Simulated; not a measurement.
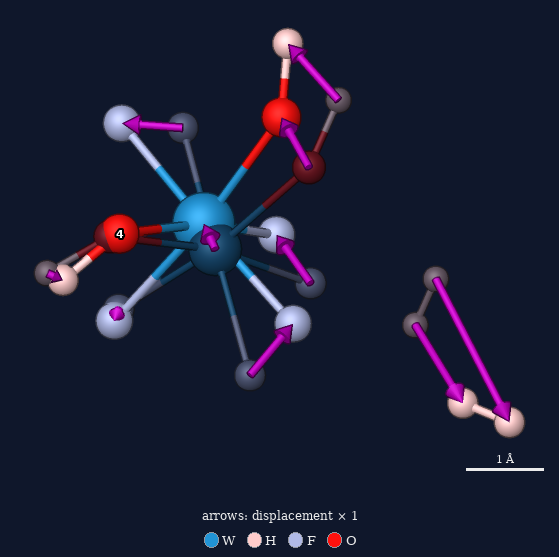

A relaxation of WH4O2F4. The starting structure is drawn faded, the final one solid; purple arrows show the displacements, at their true length. The two geometries are superimposed by the best rigid fit.

A ball-and-stick model, seen face on.

The run was meant to prepare an end point of a later path (reaction) calculation, from a guessed geometry; whether the relaxed structure still is that end point isn't judged here.

Level of theory: RKS revPBE/def2-SVP.

Input file:
```yaml
crystal:
  periodic: [false, false, false]
  atoms:
    - { symbol: W, position_ang: [0.319813, 0.388058, -0.238475] }
    - { symbol: H, position_ang: [-0.294608, -0.235343, 2.565691] }
    - { symbol: F, position_ang: [1.966386, 0.222291, -1.159178] }
    - { symbol: O, position_ang: [-0.091602, 2.09349, -0.920662] }
    - { symbol: H, position_ang: [-0.760511, 2.445564, -1.542041] }
    - { symbol: F, position_ang: [-1.345717, 0.387627, 0.649513] }
    - { symbol: F, position_ang: [0.453089, -1.406773, 0.328309] }
    - { symbol: F, position_ang: [-0.427483, -0.336837, -1.816963] }
    - { symbol: O, position_ang: [1.363753, 1.066562, 1.211628] }
    - { symbol: H, position_ang: [2.314952, 1.045642, 1.423325] }
    - { symbol: H, position_ang: [0.274128, 0.073019, 2.877253] }
basis:
  gaussian: { orbitals: def2-SVP }
hamiltonian:
  xc: revpbe
relax:
  f_tol: 0.03
  max_steps: 50
```

Launched with:
```bash
dft run input.yaml --threads 4 --pin off --max-ram 5120MiB --backend cpu --events-out ev --progress --plain --runs-dir out
```

Question: Describe the change and its energy.

Answer: The largest move after the best rigid fit is that of H11, 2.34 Å. By element the largest moves are H 2.34 Å, F 0.95 Å, O 0.91 Å, W 0.43 Å. Some distances before and after: W1–H2 2.938 → 4.575 Å, H2–H11 0.718 → 0.767 Å, W1–O9 1.911 → 1.871 Å, W1–O4 1.882 → 1.894 Å. Among the angles between lasting bonds that change: W1–O9–H10 133.6° → 143.8°, W1–O4–H5 134.9° → 128.3°, F6–W1–O9 97.2° → 92.7°. Over 35 accepted moves (38 points after the start) the energy falls by 0.399 eV. Largest force component: 1.5 eV/Å at the start, 0.027 eV/Å at the end. The line search rejected the trial steps at points 11, 14, 16 of the run, counted from 0. The forces were under the threshold at step 15 (counted from 0), but the run went on from there. Cost: 28 s on 4 threads of AMD EPYC 9R45 96-Core Processor (Zen 5), with other jobs on the host, peak memory 0.21 GiB.

Limits of the set-up: the start holds two separate molecules, 2.2 Å apart at their closest, whose relative position is a soft coordinate and is computed without a dispersion correction.
